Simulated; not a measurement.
Run report: Bi₂Al₃₀N₃₂, single-point calculation

System: Bi₂Al₃₀N₃₂ (defect cell, 64 atoms in the cell).
Method: DFT, r2SCAN, PAW, plane waves.

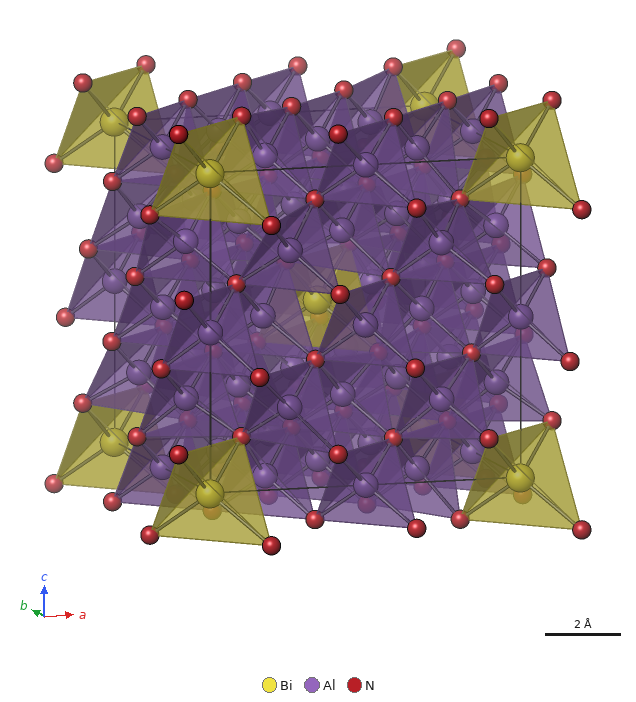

Figure 1. The input geometry (polyhedral view of the cell of the calculation, seen slightly off an axis; polyhedra are completed across the faces of the cell).

**Input file**
```yaml
crystal:
  lattice:
    - [8.755444, 0.000000, 0.000000]
    - [0.000000, 8.755444, 0.000000]
    - [0.000000, 0.000000, 8.755444]
  atoms:
    - { symbol: Bi, position: [0.997589, 0.997912, 0.997617] }
    - { symbol: Bi, position: [0.497488, 0.497834, 0.497610] }
    - { symbol: Al, position: [0.999723, 0.000023, 0.500650] }
    - { symbol: Al, position: [0.999718, 0.500874, 0.999806] }
    - { symbol: Al, position: [0.000606, 0.500041, 0.499789] }
    - { symbol: Al, position: [0.500594, 0.000021, 0.999803] }
    - { symbol: Al, position: [0.499764, 0.000878, 0.499790] }
    - { symbol: Al, position: [0.499758, 0.500044, 0.000654] }
    - { symbol: Al, position: [0.255026, 0.255351, 0.000247] }
    - { symbol: Al, position: [0.244531, 0.244819, 0.501632] }
    - { symbol: Al, position: [0.256341, 0.744966, 0.999235] }
    - { symbol: Al, position: [0.244711, 0.756635, 0.499223] }
    - { symbol: Al, position: [0.744687, 0.256627, 0.999266] }
    - { symbol: Al, position: [0.756331, 0.245004, 0.499214] }
    - { symbol: Al, position: [0.744553, 0.744862, 0.001587] }
    - { symbol: Al, position: [0.755031, 0.755335, 0.500235] }
    - { symbol: Al, position: [0.255030, 0.000481, 0.255121] }
    - { symbol: Al, position: [0.256340, 0.999446, 0.744740] }
    - { symbol: Al, position: [0.244563, 0.501849, 0.244607] }
    - { symbol: Al, position: [0.244667, 0.499461, 0.756418] }
    - { symbol: Al, position: [0.744706, 0.999489, 0.256372] }
    - { symbol: Al, position: [0.744535, 0.001836, 0.744619] }
    - { symbol: Al, position: [0.756337, 0.499487, 0.244759] }
    - { symbol: Al, position: [0.755022, 0.500466, 0.755076] }
    - { symbol: Al, position: [0.000206, 0.255356, 0.255132] }
    - { symbol: Al, position: [0.999152, 0.256615, 0.744765] }
    - { symbol: Al, position: [0.999180, 0.745012, 0.256377] }
    - { symbol: Al, position: [0.001537, 0.744799, 0.744577] }
    - { symbol: Al, position: [0.501517, 0.244846, 0.244593] }
    - { symbol: Al, position: [0.499180, 0.244962, 0.756421] }
    - { symbol: Al, position: [0.499192, 0.756641, 0.244748] }
    - { symbol: Al, position: [0.500189, 0.755341, 0.755091] }
    - { symbol: N, position: [0.145350, 0.145678, 0.145463] }
    - { symbol: N, position: [0.121384, 0.121678, 0.627355] }
    - { symbol: N, position: [0.121399, 0.627552, 0.121456] }
    - { symbol: N, position: [0.127300, 0.621690, 0.621453] }
    - { symbol: N, position: [0.627268, 0.121702, 0.121485] }
    - { symbol: N, position: [0.621409, 0.127571, 0.621456] }
    - { symbol: N, position: [0.621437, 0.621719, 0.127321] }
    - { symbol: N, position: [0.645293, 0.645612, 0.645335] }
    - { symbol: N, position: [0.377976, 0.378271, 0.126975] }
    - { symbol: N, position: [0.351399, 0.351688, 0.650840] }
    - { symbol: N, position: [0.374153, 0.879303, 0.121403] }
    - { symbol: N, position: [0.379033, 0.874439, 0.621395] }
    - { symbol: N, position: [0.879003, 0.374438, 0.121445] }
    - { symbol: N, position: [0.874159, 0.379318, 0.621383] }
    - { symbol: N, position: [0.851486, 0.851808, 0.150689] }
    - { symbol: N, position: [0.877954, 0.878238, 0.626975] }
    - { symbol: N, position: [0.377971, 0.127208, 0.378040] }
    - { symbol: N, position: [0.374140, 0.121602, 0.879098] }
    - { symbol: N, position: [0.351448, 0.651044, 0.351460] }
    - { symbol: N, position: [0.379029, 0.621635, 0.874202] }
    - { symbol: N, position: [0.879019, 0.121659, 0.374202] }
    - { symbol: N, position: [0.851380, 0.151021, 0.851510] }
    - { symbol: N, position: [0.874165, 0.621651, 0.379063] }
    - { symbol: N, position: [0.877956, 0.627202, 0.878000] }
    - { symbol: N, position: [0.126942, 0.378261, 0.378040] }
    - { symbol: N, position: [0.121314, 0.374442, 0.879095] }
    - { symbol: N, position: [0.121341, 0.879314, 0.374219] }
    - { symbol: N, position: [0.150662, 0.851708, 0.851501] }
    - { symbol: N, position: [0.650629, 0.351810, 0.351529] }
    - { symbol: N, position: [0.621349, 0.379308, 0.874231] }
    - { symbol: N, position: [0.621387, 0.874460, 0.379050] }
    - { symbol: N, position: [0.626912, 0.878244, 0.878007] }
  symmetry: { detect: false }
kpoints:
  mp_grid: { grid: [1, 1, 1], shift: [0.25, 0.25, 0.25] }
hamiltonian:
  xc: r2scan
scf:
  occupations: { method: fermi_dirac, width: 0.01 }
output:
  forces: true
  eigenvalues: true
  populations: true
  eigenstates: { kpoints: [[0.25, 0.25, 0.25]], e_range: [-6.0, 6.0], localisation: true }
```

Machine: 8 threads of Intel Xeon @ 2.50GHz, 14 GiB of memory available, shared host.

Launch command:
```bash
dft run in.yaml --threads 8 --pin off --max-ram 13300MiB --runs-dir r --events-out ev --progress --plain
```

**Log**
```
Pseudopotentials: kind: paw
Functional definition: r2SCAN
  parameter k0 = 0.174
  parameter k1 = 0.065
  parameter a1 = 4.9479
  exchange = r2scan_x(k0 = k0, k1 = k1, a1 = a1)
  correlation = r2scan_c
Crystal: 64 atoms, lattice volume = 671.173 Å³
Basis set: ecut = 500 eV, 17071 PW (Γ), exchange–correlation on 256×256×256 points (64 copies of the dense FFT grid, shifted against one another)
Bands: 204, of which v1, the nominal top of the filled ones, is band 140 counted from 1 (139 counted from 0)
Symmetry: 1 space group operations
k-points: 1
Non-local potential: Bi, projectors of the file, l = 0: 2, l = 1: 2, l = 2: 2, l = 3: 2
Non-local potential: Al, projectors of the file, l = 0: 2, l = 1: 2, l = 2: 1
Non-local potential: N, projectors of the file, l = 0: 2, l = 1: 2, l = 2: 1
PAW form: soft (Blöchl's): semilocal exchange-correlation on the pseudo side does not see the compensation charge
PAW frozen core: Bi, regenerated for the run's functional (the file was generated under x = pbe(κ = 0.804, μ = 0.2195149727645171), c = pbe(β = 0.06672455060314922))
PAW frozen core: Al, regenerated for the run's functional (the file was generated under x = pbe(κ = 0.804, μ = 0.2195149727645171), c = pbe(β = 0.06672455060314922))
PAW frozen core: N, regenerated for the run's functional (the file was generated under x = pbe(κ = 0.804, μ = 0.2195149727645171), c = pbe(β = 0.06672455060314922))
PAW one-centre angular grid: Bi, 590 points (default); XC on 160 Gauss nodes
PAW one-centre angular grid: Al, 302 points (default); XC on 160 Gauss nodes
PAW one-centre angular grid: N, 302 points (default); XC on 160 Gauss nodes
Initial density: superposition of atomic densities (neutral atoms: chi_scale 0, normalization atom), corrected by the library's trained network
Initial wavefunctions: pseudopotential atomic-orbital guess
Functional: x = r2scan, c = r2scan; τ floored in thin density (d = 2e-4 eV/Å³)
SCF iter   1: F=—  HF=-53433.289279 eV  |F-HF|=—  |Δ(HF+E_count)|=         —  Δρ=1.16e-2  dr2=1.07e0  dr2_τ=5.23e0  ethr=1.77e-3  ⟨swp⟩=7.0  Hψ=994  notcnv=0  defer=28
preconditioner: auto → Resta (q_TF=auto, 2.358 Å⁻¹)  ε∞=3.7  [insulator: Δε(μ)=1.978 eV  Ē_g=14.073 eV  σ=0.010 eV  W_gap=1.00  n_scr=146 (ndim 8)  ℏωp=23.1 eV  f_vac=0.000  D(μ)=0.00/eV (n_scr^D=0)  ε∞_Penn≈3.7]
SCF iter   2: F=—  HF=-53435.445363 eV  |F-HF|=—  |Δ(HF+E_count)|=    2.16e0  Δρ=6.53e-3  dr2=2.42e-1  dr2_τ=1.69e-2  ethr=3.81e-4  ⟨swp⟩=3.0  Hψ=373  notcnv=0  defer=58
SCF iter   3: F=—  HF=-53435.401901 eV  |F-HF|=—  |Δ(HF+E_count)|=   4.35e-2  Δρ=2.24e-3  dr2=2.78e-2  dr2_τ=4.87e-3  ethr=8.63e-5  ⟨swp⟩=2.0  Hψ=248  notcnv=0  defer=58
SCF iter   4: F=—  HF=-53435.397665 eV  |F-HF|=—  |Δ(HF+E_count)|=   4.24e-3  Δρ=6.44e-4  dr2=2.74e-3  dr2_τ=6.58e-4  ethr=9.94e-6  ⟨swp⟩=2.0  Hψ=256  notcnv=0  defer=58
SCF iter   5: F=—  HF=-53435.397497 eV  |F-HF|=—  |Δ(HF+E_count)|=   1.67e-4  Δρ=2.07e-4  dr2=2.69e-4  dr2_τ=2.84e-5  ethr=9.77e-7  ⟨swp⟩=2.0  Hψ=282  notcnv=0  defer=58
SCF iter   6: F=—  HF=-53435.397590 eV  |F-HF|=—  |Δ(HF+E_count)|=   9.32e-5  Δρ=1.24e-4  dr2=1.19e-4  dr2_τ=1.74e-5  ethr=9.59e-8  ⟨swp⟩=2.0  Hψ=275  notcnv=0  defer=58
SCF iter   7: F=—  HF=-53435.397577 eV  |F-HF|=—  |Δ(HF+E_count)|=   1.28e-5  Δρ=1.98e-5  dr2=1.71e-6  dr2_τ=1.29e-7  ethr=4.25e-8  ⟨swp⟩=2.0  Hψ=275  notcnv=0  defer=58
SCF iter   8: F=—  HF=-53435.398161 eV  |F-HF|=—  |Δ(HF+E_count)|=   5.83e-4  Δρ=4.14e-6  dr2=8.57e-8  dr2_τ=6.33e-9  ethr=3.57e-11  ⟨swp⟩=17.0  Hψ=1552  notcnv=0
SCF iter   9: F=-53435.398161 eV  HF=-53435.398161 eV  |F-HF|=8.91e-9  |Δ(HF+E_count)|=   1.36e-8  Δρ=1.64e-6  dr2=1.69e-8  dr2_τ=1.96e-9  ethr=3.06e-11  ⟨swp⟩=2.0  Hψ=592  notcnv=0
SCF 1 converged in 9 iterations: F = -53435.398161 eV  dr2 = 1.69e-8
  greatest PAW one-centre occupation: 0.988 electrons in one spin orbital (limit 2), on the Bi atom at site 1 (counted from 0), in its partial waves of l = 2
```

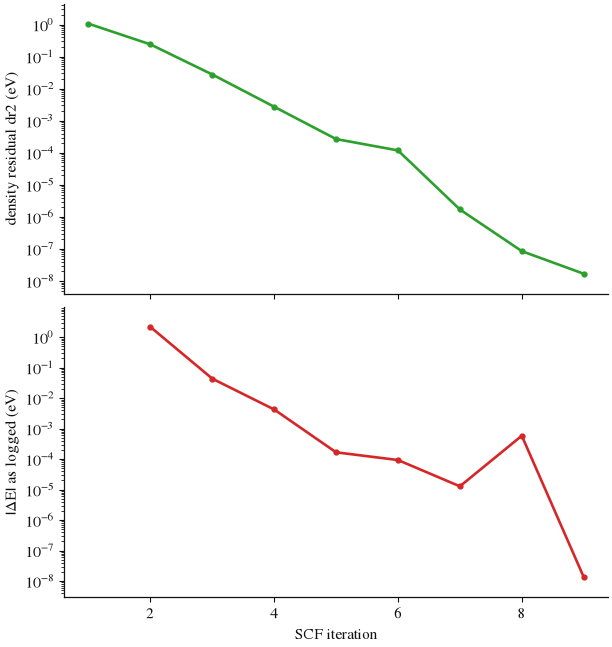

Figure 2. Convergence of the self-consistent field: density residual dr2 and size of the energy change against the SCF iteration. The residual falls at every step.

```
NSCF: frozen V_eff on 1 k-points
SCF converged after 9 iterations
Free energy (F): -53435.398161 eV
Harris-Foulkes:  -53435.398161 eV  (|F-HF|=8.91e-9)
Internal energy: -53435.398161 eV  (E = F + TS)
E sigma→0 (E₀):  -53435.398161 eV
Fermi energy:    10.932746 eV
--- Per-component energies (eV) ---
  E_band       = 292.729990
  E_kinetic    = 5728.351672
  E_local      = -10335.548600  (includes V_loc(G=0)·N_el)
  E_nonlocal   = 2858.369476
  E_hartree    = 3617.966738
  E_xc         = -3384.665842
  E_vxc        = -4080.935562  (∫ρ·V_xc dr)
  E_paw        = -39710.987714  (= ΣΔE_a)
  E_vpaw       = -1337.303768  (= ΣTr[D̂ρ^β])
  E_aug_tail   = 0.000061  (compensation charges beyond the density's cutoff)
  E_vtau       = 223.868612  (kinetic-family band-sum trace: ∫τ·v_τ [+ j·A + Jᵃ·Aᵃ] dr)
  E_ewald      = -12207.885738
  E_core_change = -0.998214  (= ΣΔE_core)
  E_smearing   = -0.000000  (= −TS)
  E_closure    = 0.000000  (closes the sum)
  Σ components = -53435.398161   (vs F -53435.398161, Δ=0.00e0)
--- Forces (eV/Å), atoms counted from 1 ---
  atom   1  Bi     0.03876996     0.03616643     0.03289430
  atom   2  Bi     0.03242896     0.03623196     0.04081079
  atom   3  Al     0.01235712     0.01414784     0.00511969
  atom   4  Al     0.01120933     0.00465369     0.01355732
  atom   5  Al     0.00394565     0.01262960     0.01282255
  atom   6  Al     0.00217378     0.01296065     0.01392086
  atom   7  Al     0.01181974     0.00520373     0.01247217
  atom   8  Al     0.01186272     0.01303953     0.00253034
  atom   9  Al    -0.02135077    -0.02653260     0.09219933
  atom  10  Al     0.00641596     0.00507722     0.08822596
  atom  11  Al    -0.01997680     0.01490433    -0.06791053
  atom  12  Al     0.01064890    -0.01849085    -0.06530528
  atom  13  Al     0.01077413    -0.01537866    -0.06654860
  atom  14  Al    -0.02004858     0.01259331    -0.06495320
  atom  15  Al     0.00561248     0.00097600     0.08538291
  atom  16  Al    -0.02189653    -0.02451277     0.08980163
  atom  17  Al    -0.02036613     0.09144508    -0.02600343
  atom  18  Al    -0.02103330    -0.06696022     0.01630029
  atom  19  Al     0.00172056     0.08657149     0.00303707
  atom  20  Al     0.01583482    -0.06674718    -0.01899596
  atom  21  Al     0.01290160    -0.06515227    -0.01609091
  atom  22  Al     0.00523147     0.08788215     0.00014091
  atom  23  Al    -0.01895783    -0.06636830     0.01244583
  atom  24  Al    -0.02390970     0.09169834    -0.02277906
  atom  25  Al     0.08906982    -0.02337152    -0.02467562
  atom  26  Al    -0.06641470    -0.01641417     0.01071234
  atom  27  Al    -0.06568778     0.00993739    -0.01864860
  atom  28  Al     0.08808335     0.00791524     0.00650498
  atom  29  Al     0.08774301     0.00342171     0.00717631
  atom  30  Al    -0.06836332     0.01381436    -0.01859803
  atom  31  Al    -0.06524284    -0.01685908     0.00985621
  atom  32  Al     0.08850753    -0.02747057    -0.02436209
  atom  33  N      0.00422293    -0.00139844    -0.00248945
  atom  34  N     -0.00209960    -0.00163121    -0.04303689
  atom  35  N     -0.00155031    -0.04022002     0.00073993
  atom  36  N     -0.04278484    -0.00050561    -0.00189966
  atom  37  N     -0.04260238    -0.00071122    -0.00256570
  atom  38  N     -0.00027825    -0.04192685    -0.00058390
  atom  39  N     -0.00211412     0.00011600    -0.04015816
  atom  40  N      0.00396476    -0.00169815     0.00314248
  atom  41  N     -0.00108669     0.00102300    -0.04070493
  atom  42  N     -0.00322785    -0.00625214    -0.02899569
  atom  43  N      0.03183816    -0.00219448     0.00124188
  atom  44  N     -0.00441677     0.03404354     0.00022085
  atom  45  N     -0.00289894     0.03397254    -0.00127412
  atom  46  N      0.03229405    -0.00481429     0.00192462
  atom  47  N     -0.00561188    -0.00999349    -0.02395751
  atom  48  N     -0.00106601     0.00159102    -0.03865699
  atom  49  N     -0.00030898    -0.03963297     0.00007989
  atom  50  N      0.03304682     0.00325504    -0.00444677
  atom  51  N     -0.00535746    -0.02866607    -0.00417998
  atom  52  N     -0.00473339     0.00117017     0.03420947
  atom  53  N     -0.00552013    -0.00013497     0.03441669
  atom  54  N     -0.00238029    -0.02982376    -0.00715873
  atom  55  N      0.03267347     0.00301363    -0.00448298
  atom  56  N     -0.00202455    -0.04027074     0.00132379
  atom  57  N     -0.03894077     0.00254699     0.00091898
  atom  58  N      0.00007281     0.03191398    -0.00446390
  atom  59  N     -0.00029906    -0.00422356     0.03245614
  atom  60  N     -0.02256400    -0.00570591    -0.00571103
  atom  61  N     -0.02018667    -0.01034526    -0.00677232
  atom  62  N      0.00049389    -0.00380159     0.03122356
  atom  63  N     -0.00176964     0.03209341    -0.00334314
  atom  64  N     -0.03856634     0.00213968     0.00199390
  max |Σ_I F_I| component: 8.05e-5 eV/Å
--- Band table (eV) ---
  k-point 0: bands = ["-14.1905", "-14.1902", "-14.1777", "-14.1776", "-14.1773", "-14.1772", "-14.0781", "-14.0781", "-14.0781", "-14.0781", "-8.2312", "-7.7187", "-7.5835", "-7.5834", "-7.1729", "-7.0904", "-7.0903", "-6.7593", "-6.6416", "-6.6415", "-6.6083", "-6.3911", "-6.3770", "-6.3766", "-6.3226", "-6.3166", "-6.2437", "-6.2434", "-6.1920", "-6.1916", "-5.9715", "-5.9713", "-5.8771", "-5.7836", "-5.7829", "-5.7728", "-5.7501", "-5.7066", "-5.7064", "-5.6610",
      "-5.5736", "-5.5736", "-0.8750", "-0.8187", "1.7978", "1.7979", "2.0568", "2.4312", "2.4313", "2.4573", "2.5578", "2.5891", "2.6643", "2.6644", "2.7570", "2.7570", "2.8171", "2.8616", "2.8617", "2.8720", "2.8721", "2.8796", "3.0433", "3.0435", "3.4323", "3.4823", "3.4825", "3.4987", "3.5587", "3.5589", "4.0706", "4.0952", "4.0952", "4.1251", "4.3454", "4.4035", "4.4040", "4.4887", "4.4889", "4.6960",
      "4.8365", "4.8366", "4.8459", "5.0379", "5.0380", "5.1111", "5.2047", "5.2335", "5.2336", "5.3642", "5.3645", "5.4235", "5.4554", "5.4556", "5.5750", "5.6182", "5.6186", "5.7617", "5.7620", "5.7816", "5.8382", "5.8383", "6.0020", "6.1074", "6.1319", "6.1321", "6.1878", "6.1880", "6.2427", "6.2691", "6.2862", "6.2866", "6.3423", "6.3436", "6.3856", "6.3857", "6.4843", "6.5165", "6.5168", "6.6211",
      "6.6421", "6.7048", "6.7050", "6.7532", "6.7537", "6.8331", "6.8331", "6.9179", "6.9889", "6.9891", "6.9919", "7.1803", "7.2391", "7.2392", "7.2408", "7.2414", "7.4697", "7.4703", "10.0094", "10.0619", "11.8036", "11.8653", "11.8656", "12.4145", "12.6817", "12.6820", "13.3827", "13.8740", "13.8741", "13.9187", "13.9188", "13.9262", "13.9913", "14.0829", "14.0832", "14.1710", "14.5444", "14.5447", "14.9309", "15.0557",
      "15.0558", "15.1373", "15.2202", "15.2204", "15.2412", "15.4962", "15.4963", "15.4988", "15.4992", "15.5549", "16.0871", "16.3030", "16.9008", "16.9011", "17.0803", "17.0809", "17.3450", "17.3672", "17.4918", "17.4922", "17.6553", "17.6947", "17.6956", "17.7028", "17.7029", "18.0193", "18.0456", "18.0457", "18.2230", "18.2314", "18.2319", "18.4331", "18.4905", "18.5375", "18.5376", "18.6537", "18.7332", "18.7334", "19.1605", "19.1606",
      "19.2860", "19.3453", "19.3870", "19.3876"]
--- Löwdin populations: 64 sites ---
  site symbol       q [e]
     0     Bi     13.7182
     1     Bi     13.7181
     2     Al      1.8777
     3     Al      1.8777
     4     Al      1.8777
     5     Al      1.8777
     6     Al      1.8777
     7     Al      1.8777
     8     Al      1.8776
     9     Al      1.8852
    10     Al      1.8798
    11     Al      1.8797
    12     Al      1.8797
    13     Al      1.8798
    14     Al      1.8851
    15     Al      1.8775
    16     Al      1.8776
    17     Al      1.8798
    18     Al      1.8852
    19     Al      1.8797
    20     Al      1.8797
    21     Al      1.8852
    22     Al      1.8797
    23     Al      1.8776
    24     Al      1.8775
    25     Al      1.8797
    26     Al      1.8797
    27     Al      1.8851
    28     Al      1.8851
    29     Al      1.8798
    30     Al      1.8798
    31     Al      1.8775
    32      N      6.0226
    33      N      6.0635
    34      N      6.0635
    35      N      6.0635
    36      N      6.0635
    37      N      6.0634
    38      N      6.0635
    39      N      6.0224
    40      N      6.0637
    41      N      6.0460
    42      N      6.0675
    43      N      6.0676
    44      N      6.0676
    45      N      6.0676
    46      N      6.0457
    47      N      6.0637
    48      N      6.0637
    49      N      6.0675
    50      N      6.0460
    51      N      6.0676
    52      N      6.0676
    53      N      6.0459
    54      N      6.0676
    55      N      6.0637
    56      N      6.0637
    57      N      6.0676
    58      N      6.0676
    59      N      6.0458
    60      N      6.0457
    61      N      6.0676
    62      N      6.0676
    63      N      6.0638
  spilling = 0.008108 (of n_electrons = 280.000000)
```

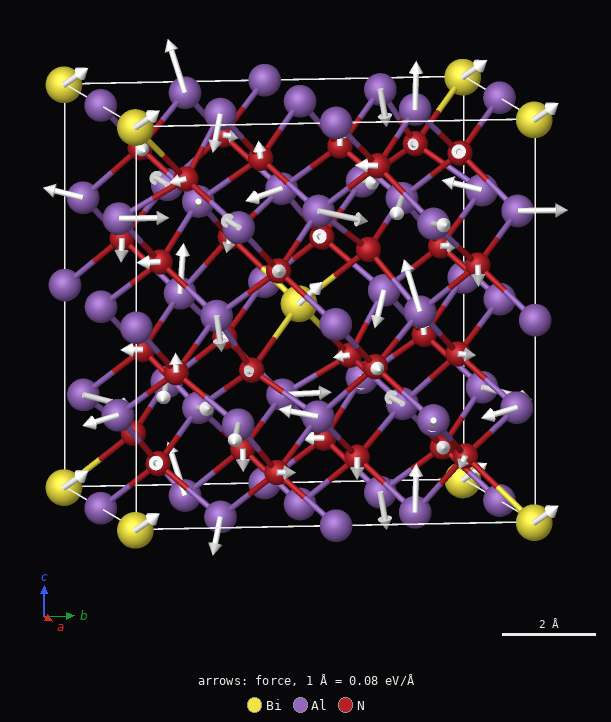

Figure 3. Forces on the atoms as white arrows (ball-and-stick view of the cell of the calculation, seen slightly off an axis); the smallest are left out. The largest act on Al9, Al16, Al17, Al24, Al25, Al32 (0.10 eV/Å); Al10, Al15, Al19, Al22, Al28, Al29 (0.09 eV/Å); Al11, Al12, Al13, Al14, Al18, Al20 and 6 more (0.07 eV/Å); Bi1, Bi2 (0.06 eV/Å), among others. Atoms are counted from 1 in the order of the input and aren't labelled in the picture. 

**Summary**

```tsv
quantity	value
outcome	converged
electrons treated	280
free energy	−53435.3982 eV
Fermi energy	10.933 eV
largest force (length of the vector)	0.098 eV/Å
wall time	20 s (CPU time 2.4 min)
peak memory	2.2 GiB
```

**Remarks**

Spin–orbit coupling is left out, which matters for Bi. The k-point mesh is coarse for a cell of this size, so the results may not be converged.
